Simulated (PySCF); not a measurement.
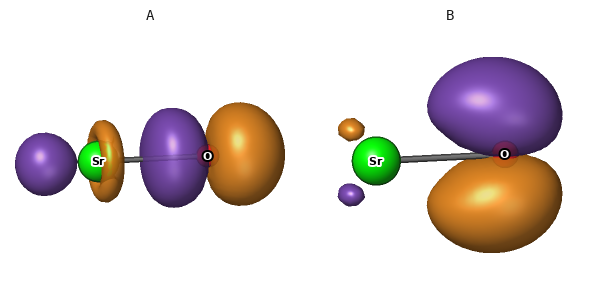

SrO (charge −1, doublet). Two frontier β-spin orbitals, each drawn at the value that holds 80 % of its norm (orange and purple are the two phases), in no order; of a degenerate pair one member is drawn.

Core potentials replace the inner electrons of Sr.

Computed with PBE0/def2-SVPD, non-relativistic Hamiltonian with scalar-relativistic core potentials where named, at a bond length of 2.034 Å (PySCF 2.14.0).

> Label each orbital by symmetry, say whether it is occupied, and order them by energy.

Orbital B: π, occupied in this spin, −0.49 eV; mainly on O (90 %).
Orbital A: σ, occupied in this spin, −0.27 eV; mainly on O (80 %).
